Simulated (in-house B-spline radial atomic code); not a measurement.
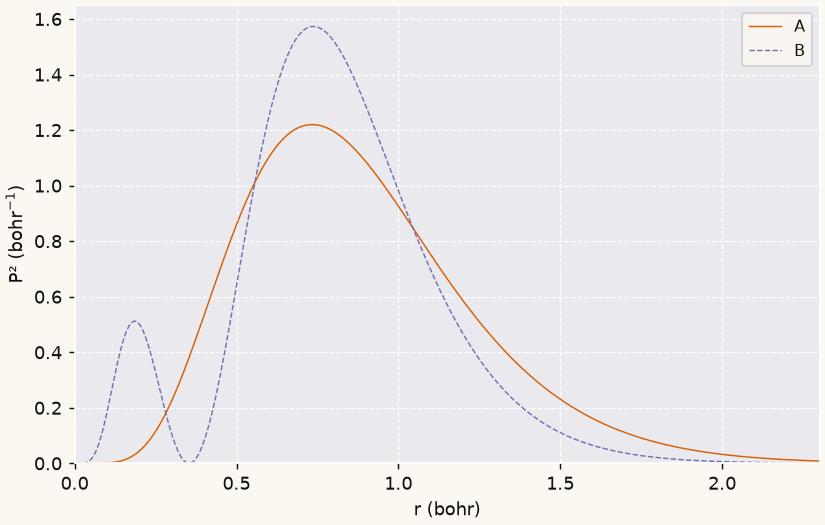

The tellurium ion Te¹²⁺ in the configuration [Ar] 3d9 4s2 4p6 4d4 4f1 (high spin). All numbers are computed, not measured: non-relativistic PBE, spin-polarised, spherical fractional occupations, point nucleus, basis-set limit (an in-house B-spline radial code).

```
Z = 52
electrons = 40.0
configuration = [Ar] 3d9 4s2 4p6 4d4 4f1
hamiltonian = nr
method = pbe,pbe
spin_polarised = True
```

Launched within a batch that task.json describes:
```bash
python run_scf.py task.json out
```

The plot shows the radial probability densities P² of 4f up and 4d up.

> Which curve belongs to which orbital?

A is 4f up; B is 4d up. 4d up: outer maximum at 0.737 bohr, ⟨r⟩ = 0.808 bohr, 1 node, eigenvalue −269.5 eV; 4f up: outer maximum at 0.733 bohr, ⟨r⟩ = 0.885 bohr, 0 nodes, eigenvalue −183.1 eV.

Time and hardware: the calculation behind this took 0.16 s of wall time on one thread (processor not recorded).
